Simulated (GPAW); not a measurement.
# Eigenchannels: one Si atom in a Ge chain

The transmission of one Si atom in a Ge chain is taken apart here into eigenchannels, independent ways through the junction (LDA in GPAW, DZP basis). They are numbered by size at each energy, so that one number can stand for different waves at different energies. The atoms stand where they were built, without relaxation. Both spins are treated alike.

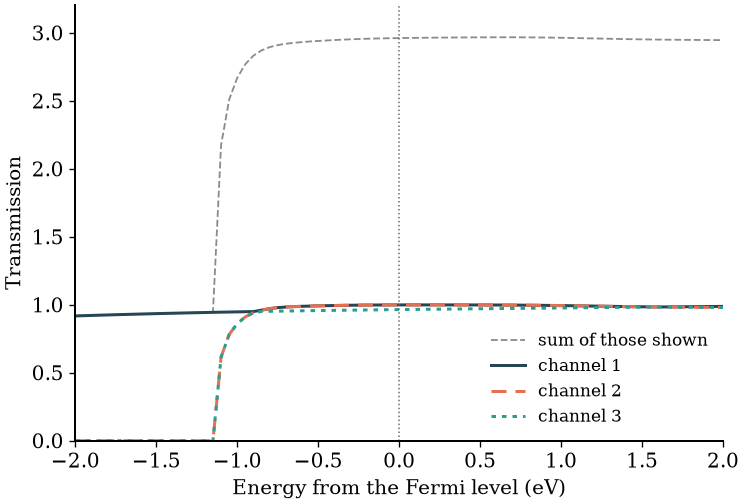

At the Fermi level channel 1, channel 2 and channel 3 pass 1.00, 1.00 and 0.96 of an electron wave for each spin. In this window channel 2 passes more than a tenth only from −1.10 eV on. The leads are straight, evenly spaced chains, which a free chain of such atoms needn't be.

Values given without a source come from calculations.

The run (GPAW, transmission, LDA, LCAO, SiGe10, 11 atoms, k-mesh 1×1×3, basis dzp, transverse mesh 1×1) took 44 s on 1 thread of Arm Neoverse N1, shared host.
